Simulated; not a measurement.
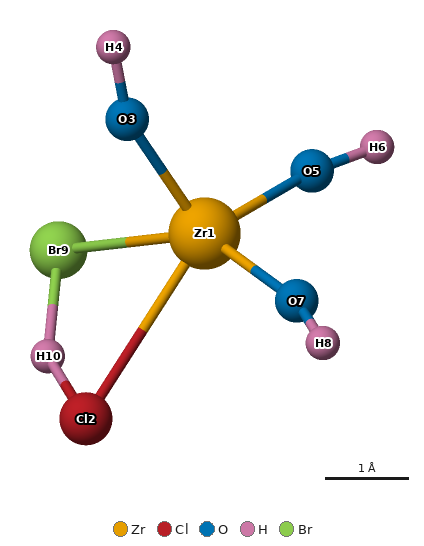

The input geometry (ball-and-stick view, seen at a tilt; atoms are numbered from 1 in the order of the input). Sticks mark near contacts. Bond lengths as drawn: Br–H 1.73 Å, Br–Zr 2.85 Å, Cl–H 1.55 Å, Cl–Zr 2.69 Å, H–O 0.97 Å and O–Zr 1.92 Å.

Molecular dynamics, with input and output: ZrH4BrClO3 (part 1 of 3)

ZrH4BrClO3, computed with RKS PBE-D4/def2-SVP.

It belongs to a series of runs on one base structure; here: dynamics from the highest image of the converged band. Figures and captions count atoms from 1; the log counts them from 0 in places.

**Input**
```yaml
crystal:
  periodic: [false, false, false]
  atoms:
    - { symbol: Zr, position_ang: [0.062304, 0.172265, 0.13028] }
    - { symbol: Cl, position_ang: [0.351314, -0.2335, 2.770954] }
    - { symbol: O, position_ang: [1.662751, -0.415985, -0.743088] }
    - { symbol: H, position_ang: [2.264479, -0.6162, -1.473425] }
    - { symbol: O, position_ang: [-0.935542, 1.319368, -1.037241] }
    - { symbol: H, position_ang: [-1.576401, 1.750203, -1.617664] }
    - { symbol: O, position_ang: [-1.079994, -1.373419, 0.199168] }
    - { symbol: H, position_ang: [-1.469403, -2.22727, 0.430342] }
    - { symbol: Br, position_ang: [1.180419, 2.49465, 1.353339] }
    - { symbol: H, position_ang: [0.899271, 1.177988, 2.440435] }
basis:
  gaussian: { orbitals: def2-SVP }
hamiltonian:
  xc: pbe
  dispersion: d4
md:
  timestep: 0.5
  n_steps: 200
  ensemble: nve
  temperature: 300.0
  initial_velocities: maxwell_boltzmann
  seed: 8330
```

Launched with:
```bash
dft run input.yaml --threads 4 --pin off --max-ram 5120MiB --backend cpu --events-out ev --progress --plain --runs-dir out
```

**Output**
```
Engine: dft, aarch64-unknown-linux-gnu
Functional definition: PBE
  parameter kappa = 0.804
  parameter beta = 0.06672455060314922
  exchange = pbe_x(kappa = kappa, mu = beta*pi^2/3)
  correlation = pbe_c(beta = beta)
1479 factors; their error is unknown
mean field evaluation 1: about -90006.3516 eV, gradient 1.0e2 eV
mean field evaluation 2: about -89722.0427 eV, gradient 3.4e2 eV
mean field evaluation 4: about -90022.6665 eV, gradient 2.6e1 eV
mean field evaluation 8: about -90024.5136 eV, gradient 4.4e-1 eV
mean field evaluation 16: about -90024.4302 eV, gradient 2.4e-3 eV
mean field -90024.43021561 eV, -3308.3367896731 hartree, gradient 1.2e-5 eV, S^2 0.000000; 0 other end points of the search recorded, 0 dependent functions left out
the calculation of the forces begins
reference -90024.43030503 eV, -3308.3367929595 hartree; 46, 46 occupied and 97, 97 virtual orbitals, 1479 factors
md step     0: t =     0.00 fs  T =   300.0 K  F+E_penalty+E_count = -90024.72608766 eV  E_kin = 0.310224 eV  conserved = -90024.41586366 eV  (31 SCF iters)
these checks for a lower state are left out or cut short: starts, cluster_reference, orbital_swaps, neighbouring_geometries, increment
1479 factors; their error is unknown
mean field -90024.42840493 eV, -3308.3367231318 hartree, gradient 2.3e-5 eV, S^2 0.000000; 0 other end points of the search recorded, 0 dependent functions left out
the calculation of the forces begins
reference -90024.42849436 eV, -3308.3367264185 hartree; 46, 46 occupied and 97, 97 virtual orbitals, 1479 factors
md step     1: t =     0.50 fs  T =   298.3 K  F+E_penalty+E_count = -90024.72427604 eV  E_kin = 0.308431 eV  conserved = -90024.41584514 eV  (29 SCF iters, 3 dispersion substeps)
[... from here on the SCF iterations and repeated set-up lines of each step are left out, up to the last step ...]
md step     2: t =     1.00 fs  T =   293.6 K  F+E_penalty+E_count = -90024.71939505 eV  E_kin = 0.303646 eV  conserved = -90024.41574952 eV  (29 SCF iters, 3 dispersion substeps)
md step     3: t =     1.50 fs  T =   287.6 K  F+E_penalty+E_count = -90024.71303206 eV  E_kin = 0.297405 eV  conserved = -90024.41562719 eV  (29 SCF iters, 3 dispersion substeps)
md step     4: t =     2.00 fs  T =   282.0 K  F+E_penalty+E_count = -90024.70718390 eV  E_kin = 0.291650 eV  conserved = -90024.41553364 eV  (29 SCF iters, 3 dispersion substeps)
md step     5: t =     2.50 fs  T =   278.4 K  F+E_penalty+E_count = -90024.70337223 eV  E_kin = 0.287864 eV  conserved = -90024.41550802 eV  (29 SCF iters, 3 dispersion substeps)
md step     6: t =     3.00 fs  T =   277.0 K  F+E_penalty+E_count = -90024.70201750 eV  E_kin = 0.286457 eV  conserved = -90024.41556038 eV  (28 SCF iters, 3 dispersion substeps)
md step     7: t =     3.50 fs  T =   277.2 K  F+E_penalty+E_count = -90024.70228109 eV  E_kin = 0.286613 eV  conserved = -90024.41566822 eV  (29 SCF iters, 3 dispersion substeps)
md step     8: t =     4.00 fs  T =   277.2 K  F+E_penalty+E_count = -90024.70242549 eV  E_kin = 0.286642 eV  conserved = -90024.41578342 eV  (29 SCF iters, 3 dispersion substeps)
md step     9: t =     4.50 fs  T =   275.4 K  F+E_penalty+E_count = -90024.70058220 eV  E_kin = 0.284734 eV  conserved = -90024.41584827 eV  (29 SCF iters, 3 dispersion substeps)
md step    10: t =     5.00 fs  T =   270.6 K  F+E_penalty+E_count = -90024.69565470 eV  E_kin = 0.279832 eV  conserved = -90024.41582254 eV  (29 SCF iters, 3 dispersion substeps)
md step    11: t =     5.50 fs  T =   263.3 K  F+E_penalty+E_count = -90024.68794101 eV  E_kin = 0.272232 eV  conserved = -90024.41570928 eV  (29 SCF iters, 3 dispersion substeps)
md step    12: t =     6.00 fs  T =   254.8 K  F+E_penalty+E_count = -90024.67908201 eV  E_kin = 0.263519 eV  conserved = -90024.41556347 eV  (29 SCF iters, 3 dispersion substeps)
md step    13: t =     6.50 fs  T =   247.3 K  F+E_penalty+E_count = -90024.67122867 eV  E_kin = 0.255763 eV  conserved = -90024.41546531 eV  (29 SCF iters, 3 dispersion substeps)
md step    14: t =     7.00 fs  T =   242.1 K  F+E_penalty+E_count = -90024.66583094 eV  E_kin = 0.250359 eV  conserved = -90024.41547159 eV  (28 SCF iters, 3 dispersion substeps)
md step    15: t =     7.50 fs  T =   239.1 K  F+E_penalty+E_count = -90024.66279534 eV  E_kin = 0.247220 eV  conserved = -90024.41557506 eV  (29 SCF iters, 3 dispersion substeps)
md step    16: t =     8.00 fs  T =   236.8 K  F+E_penalty+E_count = -90024.66059340 eV  E_kin = 0.244883 eV  conserved = -90024.41570995 eV  (29 SCF iters, 3 dispersion substeps)
md step    17: t =     8.50 fs  T =   233.5 K  F+E_penalty+E_count = -90024.65724218 eV  E_kin = 0.241445 eV  conserved = -90024.41579719 eV  (30 SCF iters, 3 dispersion substeps)
md step    18: t =     9.00 fs  T =   227.9 K  F+E_penalty+E_count = -90024.65149142 eV  E_kin = 0.235698 eV  conserved = -90024.41579300 eV  (30 SCF iters, 3 dispersion substeps)
md step    19: t =     9.50 fs  T =   220.3 K  F+E_penalty+E_count = -90024.64349872 eV  E_kin = 0.227793 eV  conserved = -90024.41570555 eV  (30 SCF iters, 3 dispersion substeps)
md step    20: t =    10.00 fs  T =   211.9 K  F+E_penalty+E_count = -90024.63470833 eV  E_kin = 0.219127 eV  conserved = -90024.41558150 eV  (30 SCF iters, 3 dispersion substeps)
md step    21: t =    10.50 fs  T =   204.7 K  F+E_penalty+E_count = -90024.62712588 eV  E_kin = 0.211647 eV  conserved = -90024.41547858 eV  (32 SCF iters, 3 dispersion substeps)
md step    22: t =    11.00 fs  T =   200.1 K  F+E_penalty+E_count = -90024.62241084 eV  E_kin = 0.206970 eV  conserved = -90024.41544050 eV  (29 SCF iters, 3 dispersion substeps)
md step    23: t =    11.50 fs  T =   198.9 K  F+E_penalty+E_count = -90024.62118002 eV  E_kin = 0.205697 eV  conserved = -90024.41548267 eV  (28 SCF iters, 3 dispersion substeps)
md step    24: t =    12.00 fs  T =   200.3 K  F+E_penalty+E_count = -90024.62276082 eV  E_kin = 0.207173 eV  conserved = -90024.41558791 eV  (30 SCF iters, 3 dispersion substeps)
md step    25: t =    12.50 fs  T =   202.8 K  F+E_penalty+E_count = -90024.62546780 eV  E_kin = 0.209757 eV  conserved = -90024.41571122 eV  (30 SCF iters, 3 dispersion substeps)
md step    26: t =    13.00 fs  T =   204.6 K  F+E_penalty+E_count = -90024.62731932 eV  E_kin = 0.211524 eV  conserved = -90024.41579515 eV  (30 SCF iters, 3 dispersion substeps)
md step    27: t =    13.50 fs  T =   204.2 K  F+E_penalty+E_count = -90024.62694368 eV  E_kin = 0.211150 eV  conserved = -90024.41579395 eV  (30 SCF iters, 3 dispersion substeps)
md step    28: t =    14.00 fs  T =   201.7 K  F+E_penalty+E_count = -90024.62428275 eV  E_kin = 0.208581 eV  conserved = -90024.41570151 eV  (29 SCF iters, 3 dispersion substeps)
md step    29: t =    14.50 fs  T =   198.4 K  F+E_penalty+E_count = -90024.62067737 eV  E_kin = 0.205113 eV  conserved = -90024.41556388 eV  (30 SCF iters, 3 dispersion substeps)
md step    30: t =    15.00 fs  T =   196.0 K  F+E_penalty+E_count = -90024.61816292 eV  E_kin = 0.202703 eV  conserved = -90024.41545968 eV  (29 SCF iters, 3 dispersion substeps)
md step    31: t =    15.50 fs  T =   196.1 K  F+E_penalty+E_count = -90024.61828127 eV  E_kin = 0.202828 eV  conserved = -90024.41545295 eV  (30 SCF iters, 3 dispersion substeps)
md step    32: t =    16.00 fs  T =   198.8 K  F+E_penalty+E_count = -90024.62112192 eV  E_kin = 0.205573 eV  conserved = -90024.41554929 eV  (29 SCF iters, 3 dispersion substeps)
md step    33: t =    16.50 fs  T =   202.6 K  F+E_penalty+E_count = -90024.62523820 eV  E_kin = 0.209547 eV  conserved = -90024.41569168 eV  (29 SCF iters, 3 dispersion substeps)
md step    34: t =    17.00 fs  T =   205.7 K  F+E_penalty+E_count = -90024.62849614 eV  E_kin = 0.212695 eV  conserved = -90024.41580066 eV  (30 SCF iters, 3 dispersion substeps)
md step    35: t =    17.50 fs  T =   206.4 K  F+E_penalty+E_count = -90024.62927282 eV  E_kin = 0.213449 eV  conserved = -90024.41582352 eV  (30 SCF iters, 3 dispersion substeps)
md step    36: t =    18.00 fs  T =   204.5 K  F+E_penalty+E_count = -90024.62726531 eV  E_kin = 0.211507 eV  conserved = -90024.41575840 eV  (31 SCF iters, 3 dispersion substeps)
md step    37: t =    18.50 fs  T =   201.0 K  F+E_penalty+E_count = -90024.62353043 eV  E_kin = 0.207885 eV  conserved = -90024.41564556 eV  (30 SCF iters, 3 dispersion substeps)
md step    38: t =    19.00 fs  T =   197.6 K  F+E_penalty+E_count = -90024.61986836 eV  E_kin = 0.204327 eV  conserved = -90024.41554120 eV  (30 SCF iters, 3 dispersion substeps)
md step    39: t =    19.50 fs  T =   195.8 K  F+E_penalty+E_count = -90024.61794340 eV  E_kin = 0.202451 eV  conserved = -90024.41549217 eV  (31 SCF iters, 3 dispersion substeps)
md step    40: t =    20.00 fs  T =   196.3 K  F+E_penalty+E_count = -90024.61854100 eV  E_kin = 0.203022 eV  conserved = -90024.41551883 eV  (30 SCF iters, 3 dispersion substeps)
md step    41: t =    20.50 fs  T =   198.8 K  F+E_penalty+E_count = -90024.62123072 eV  E_kin = 0.205618 eV  conserved = -90024.41561249 eV  (30 SCF iters, 3 dispersion substeps)
md step    42: t =    21.00 fs  T =   201.9 K  F+E_penalty+E_count = -90024.62452366 eV  E_kin = 0.208790 eV  conserved = -90024.41573406 eV  (31 SCF iters, 3 dispersion substeps)
md step    43: t =    21.50 fs  T =   203.7 K  F+E_penalty+E_count = -90024.62648875 eV  E_kin = 0.210660 eV  conserved = -90024.41582895 eV  (31 SCF iters, 3 dispersion substeps)
md step    44: t =    22.00 fs  T =   202.9 K  F+E_penalty+E_count = -90024.62561261 eV  E_kin = 0.209764 eV  conserved = -90024.41584846 eV  (31 SCF iters, 3 dispersion substeps)
md step    45: t =    22.50 fs  T =   199.0 K  F+E_penalty+E_count = -90024.62155578 eV  E_kin = 0.205780 eV  conserved = -90024.41577551 eV  (30 SCF iters, 3 dispersion substeps)
md step    46: t =    23.00 fs  T =   193.2 K  F+E_penalty+E_count = -90024.61540048 eV  E_kin = 0.199758 eV  conserved = -90024.41564213 eV  (31 SCF iters, 3 dispersion substeps)
md step    47: t =    23.50 fs  T =   187.2 K  F+E_penalty+E_count = -90024.60914732 eV  E_kin = 0.193627 eV  conserved = -90024.41552054 eV  (31 SCF iters, 3 dispersion substeps)
md step    48: t =    24.00 fs  T =   182.9 K  F+E_penalty+E_count = -90024.60462693 eV  E_kin = 0.189147 eV  conserved = -90024.41548032 eV  (31 SCF iters, 3 dispersion substeps)
md step    49: t =    24.50 fs  T =   180.7 K  F+E_penalty+E_count = -90024.60244418 eV  E_kin = 0.186900 eV  conserved = -90024.41554391 eV  (31 SCF iters, 3 dispersion substeps)
md step    50: t =    25.00 fs  T =   179.8 K  F+E_penalty+E_count = -90024.60163515 eV  E_kin = 0.185964 eV  conserved = -90024.41567142 eV  (31 SCF iters, 3 dispersion substeps)
md step    51: t =    25.50 fs  T =   178.4 K  F+E_penalty+E_count = -90024.60026852 eV  E_kin = 0.184481 eV  conserved = -90024.41578770 eV  (31 SCF iters, 3 dispersion substeps)
md step    52: t =    26.00 fs  T =   174.8 K  F+E_penalty+E_count = -90024.59658004 eV  E_kin = 0.180749 eV  conserved = -90024.41583098 eV  (31 SCF iters, 3 dispersion substeps)
md step    53: t =    26.50 fs  T =   168.4 K  F+E_penalty+E_count = -90024.58991953 eV  E_kin = 0.174135 eV  conserved = -90024.41578456 eV  (31 SCF iters, 3 dispersion substeps)
md step    54: t =    27.00 fs  T =   159.9 K  F+E_penalty+E_count = -90024.58102021 eV  E_kin = 0.165343 eV  conserved = -90024.41567762 eV  (31 SCF iters, 3 dispersion substeps)
md step    55: t =    27.50 fs  T =   150.9 K  F+E_penalty+E_count = -90024.57156660 eV  E_kin = 0.156005 eV  conserved = -90024.41556177 eV  (32 SCF iters, 3 dispersion substeps)
md step    56: t =    28.00 fs  T =   143.0 K  F+E_penalty+E_count = -90024.56338830 eV  E_kin = 0.147901 eV  conserved = -90024.41548686 eV  (31 SCF iters, 3 dispersion substeps)
md step    57: t =    28.50 fs  T =   137.5 K  F+E_penalty+E_count = -90024.55767319 eV  E_kin = 0.142191 eV  conserved = -90024.41548218 eV  (31 SCF iters, 3 dispersion substeps)
md step    58: t =    29.00 fs  T =   134.4 K  F+E_penalty+E_count = -90024.55449950 eV  E_kin = 0.138951 eV  conserved = -90024.41554822 eV  (31 SCF iters, 3 dispersion substeps)
md step    59: t =    29.50 fs  T =   132.7 K  F+E_penalty+E_count = -90024.55282896 eV  E_kin = 0.137172 eV  conserved = -90024.41565659 eV  (31 SCF iters, 3 dispersion substeps)
md step    60: t =    30.00 fs  T =   130.7 K  F+E_penalty+E_count = -90024.55095899 eV  E_kin = 0.135200 eV  conserved = -90024.41575881 eV  (31 SCF iters, 3 dispersion substeps)
md step    61: t =    30.50 fs  T =   127.2 K  F+E_penalty+E_count = -90024.54728895 eV  E_kin = 0.131485 eV  conserved = -90024.41580392 eV  (31 SCF iters, 3 dispersion substeps)
md step    62: t =    31.00 fs  T =   121.2 K  F+E_penalty+E_count = -90024.54111374 eV  E_kin = 0.125351 eV  conserved = -90024.41576249 eV  (31 SCF iters, 3 dispersion substeps)
md step    63: t =    31.50 fs  T =   113.5 K  F+E_penalty+E_count = -90024.53306642 eV  E_kin = 0.117419 eV  conserved = -90024.41564770 eV  (32 SCF iters, 3 dispersion substeps)
md step    64: t =    32.00 fs  T =   105.8 K  F+E_penalty+E_count = -90024.52490070 eV  E_kin = 0.109384 eV  conserved = -90024.41551636 eV  (31 SCF iters, 3 dispersion substeps)
md step    65: t =    32.50 fs  T =    99.8 K  F+E_penalty+E_count = -90024.51861491 eV  E_kin = 0.103174 eV  conserved = -90024.41544091 eV  (31 SCF iters, 3 dispersion substeps)
md step    66: t =    33.00 fs  T =    96.6 K  F+E_penalty+E_count = -90024.51535385 eV  E_kin = 0.099889 eV  conserved = -90024.41546460 eV  (31 SCF iters, 3 dispersion substeps)
md step    67: t =    33.50 fs  T =    95.9 K  F+E_penalty+E_count = -90024.51475994 eV  E_kin = 0.099189 eV  conserved = -90024.41557130 eV  (31 SCF iters, 3 dispersion substeps)
md step    68: t =    34.00 fs  T =    96.2 K  F+E_penalty+E_count = -90024.51520855 eV  E_kin = 0.099511 eV  conserved = -90024.41569799 eV  (32 SCF iters, 3 dispersion substeps)
md step    69: t =    34.50 fs  T =    95.7 K  F+E_penalty+E_count = -90024.51476233 eV  E_kin = 0.098987 eV  conserved = -90024.41577546 eV  (31 SCF iters, 3 dispersion substeps)
md step    70: t =    35.00 fs  T =    93.3 K  F+E_penalty+E_count = -90024.51222907 eV  E_kin = 0.096461 eV  conserved = -90024.41576815 eV  (31 SCF iters, 3 dispersion substeps)
md step    71: t =    35.50 fs  T =    89.0 K  F+E_penalty+E_count = -90024.50772009 eV  E_kin = 0.092033 eV  conserved = -90024.41568689 eV  (31 SCF iters, 3 dispersion substeps)
md step    72: t =    36.00 fs  T =    84.1 K  F+E_penalty+E_count = -90024.50249993 eV  E_kin = 0.086925 eV  conserved = -90024.41557495 eV  (31 SCF iters, 3 dispersion substeps)
md step    73: t =    36.50 fs  T =    80.1 K  F+E_penalty+E_count = -90024.49832220 eV  E_kin = 0.082839 eV  conserved = -90024.41548355 eV  (31 SCF iters, 3 dispersion substeps)
md step    74: t =    37.00 fs  T =    78.5 K  F+E_penalty+E_count = -90024.49662643 eV  E_kin = 0.081176 eV  conserved = -90024.41545073 eV  (31 SCF iters, 3 dispersion substeps)
md step    75: t =    37.50 fs  T =    79.7 K  F+E_penalty+E_count = -90024.49793260 eV  E_kin = 0.082443 eV  conserved = -90024.41548936 eV  (31 SCF iters, 3 dispersion substeps)
md step    76: t =    38.00 fs  T =    83.2 K  F+E_penalty+E_count = -90024.50163472 eV  E_kin = 0.086051 eV  conserved = -90024.41558381 eV  (31 SCF iters, 3 dispersion substeps)
md step    77: t =    38.50 fs  T =    87.6 K  F+E_penalty+E_count = -90024.50624896 eV  E_kin = 0.090555 eV  conserved = -90024.41569440 eV  (31 SCF iters, 3 dispersion substeps)
md step    78: t =    39.00 fs  T =    91.2 K  F+E_penalty+E_count = -90024.51003874 eV  E_kin = 0.094267 eV  conserved = -90024.41577193 eV  (31 SCF iters, 3 dispersion substeps)
md step    79: t =    39.50 fs  T =    92.9 K  F+E_penalty+E_count = -90024.51179536 eV  E_kin = 0.096019 eV  conserved = -90024.41577614 eV  (31 SCF iters, 3 dispersion substeps)
md step    80: t =    40.00 fs  T =    92.6 K  F+E_penalty+E_count = -90024.51145122 eV  E_kin = 0.095751 eV  conserved = -90024.41569977 eV  (31 SCF iters, 3 dispersion substeps)
md step    81: t =    40.50 fs  T =    91.5 K  F+E_penalty+E_count = -90024.51017825 eV  E_kin = 0.094599 eV  conserved = -90024.41557887 eV  (31 SCF iters, 3 dispersion substeps)
md step    82: t =    41.00 fs  T =    91.2 K  F+E_penalty+E_count = -90024.50982226 eV  E_kin = 0.094343 eV  conserved = -90024.41547949 eV  (31 SCF iters, 3 dispersion substeps)
md step    83: t =    41.50 fs  T =    93.3 K  F+E_penalty+E_count = -90024.51189521 eV  E_kin = 0.096435 eV  conserved = -90024.41545998 eV  (31 SCF iters, 3 dispersion substeps)
md step    84: t =    42.00 fs  T =    97.8 K  F+E_penalty+E_count = -90024.51669263 eV  E_kin = 0.101159 eV  conserved = -90024.41553341 eV  (32 SCF iters, 3 dispersion substeps)
md step    85: t =    42.50 fs  T =   103.9 K  F+E_penalty+E_count = -90024.52309824 eV  E_kin = 0.107440 eV  conserved = -90024.41565830 eV  (32 SCF iters, 3 dispersion substeps)
md step    86: t =    43.00 fs  T =   109.7 K  F+E_penalty+E_count = -90024.52920948 eV  E_kin = 0.113443 eV  conserved = -90024.41576630 eV  (32 SCF iters, 3 dispersion substeps)
```

Time and hardware: the PBE-D4/def2-SVP dynamics run behind this (10 atoms in its input) took 7.3 min on 4 threads of Arm Neoverse V1, with a peak memory of 0.22 GiB. The host was shared, so the time is rough. The program was a development build.
